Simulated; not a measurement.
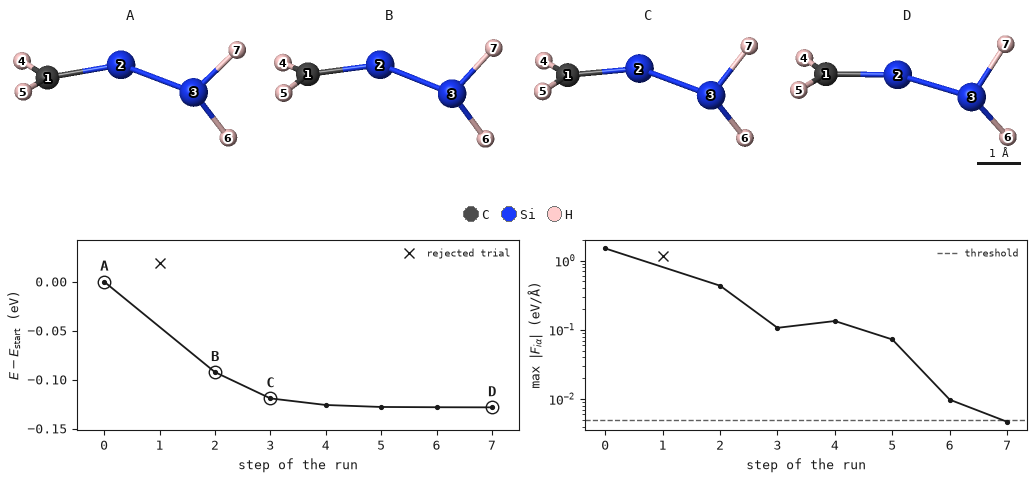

Frames of a relaxation of CH$_{4}$Si$_{2}$, marked on the history of the run. The picture is a ball-and-stick view, seen at a tilt.

Theory: RKS PBE0-D4/def2-TZVP. Settings: force threshold 0.005 eV/Å; at most 200 steps.

Describe the path.

Over 6 accepted moves (7 points after the start) the energy falls by 0.128 eV. Largest force component: 1.5 eV/Å at the start, 0.0047 eV/Å at the end. The line search rejected the trial step at point 1 of the run, counted from 0. The largest move after the best rigid fit is that of H7, 0.26 Å. By element the largest moves are H 0.26 Å, Si 0.24 Å, C 0.11 Å. Among the contacts that change: C1–Si2 1.763 → 1.699 Å, Si3–H6 1.480 → 1.495 Å, C1–H4 1.079 → 1.084 Å, C1–H5 1.081 → 1.085 Å. Bond angles that change, for instance: Si2–Si3–H7 118.5° → 107.4°, C1–Si2–Si3 138.7° → 146.3°, Si2–Si3–H6 114.0° → 107.3°. Among other motions, groups turn about Si2–Si3 by about 20°. Cost: 17 s on 2 threads of Arm Neoverse V2, on a shared host. From step 0 to 2: C1 moves most (0.10 Å), energy −0.092 eV. From step 2 to 3: H7 moves most (0.10 Å), energy −0.027 eV. From step 3 to 7: Si2 moves most (0.15 Å), energy −0.009 eV.
